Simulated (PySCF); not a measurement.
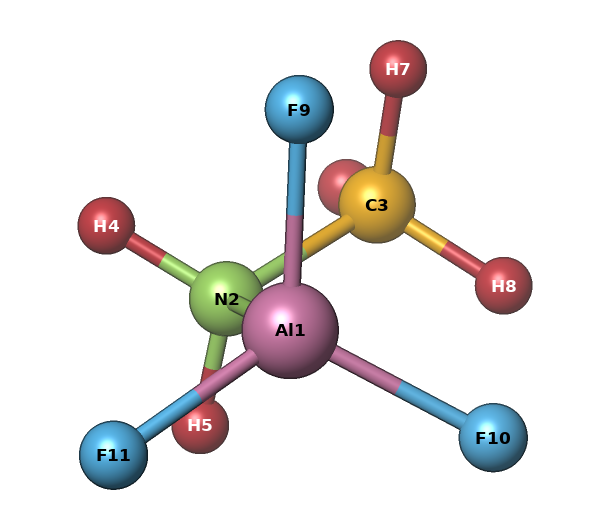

N2 lies behind Al1. The molecule seen a little off the Al1–N2 bond, Al1 in front. Atoms fade into the background with distance from the viewer. Computed geometry: PBE0-D3(BJ)/def2-SVP optimisation. No frequency run is at hand to confirm it as a minimum.

> What is the torsion angle F9–Al1–N2–C3? The sign is positive where the front bond must turn clockwise to cover the back bond.

65°, synclinal (gauche). The bonds about Al1–N2 are staggered.

Time and hardware: the PBE0-D3(BJ)/def2-SVP geometry optimisation behind this took 29 s of wall time on one thread of Intel Xeon 6975P-C. Shared host.
